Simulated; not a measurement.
# Bands of puckered PAs monolayer along high-symmetry lines in an electric field

Puckered PAs monolayer, with a = 4.384 Å and b = 3.522 Å in the plane. A PBE calculation by the program (a plane-wave cutoff of 420 eV and 10 × 12 × 1 k-points). The field stands at right angles to the layer. Each panel has its zero at its own valence-band top.

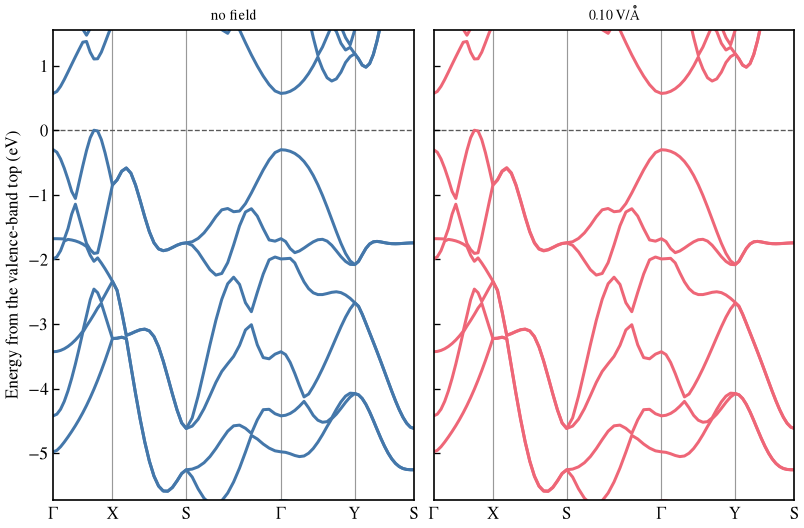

```
   field  gap on the path (eV)  smallest vertical gap (eV)                                     valence top  conduction bottom
no field                  0.57                        0.87  between X and Γ (about 31 % of the way from X)                  Γ
0.10 V/Å                  0.57                        0.87  between X and Γ (about 31 % of the way from X)                  Γ
```

The gap on this path changes by less than 0.01 eV. PBE as a rule gives too small a gap, so the measured one is probably larger. The run leaves out spin–orbit coupling, which splits some of these bands by up to a few tenths of an eV.

Run times and hardware (PBE-D3(BJ), AsP, 4 atoms, k-mesh 10×12×1, cutoff 420 eV), all on 2 threads of Arm Neoverse V2, shared host:

| run | wall time |
| --- | --- |
| SCF, bands and DOS | 25 s |
| SCF and bands | 25 s |
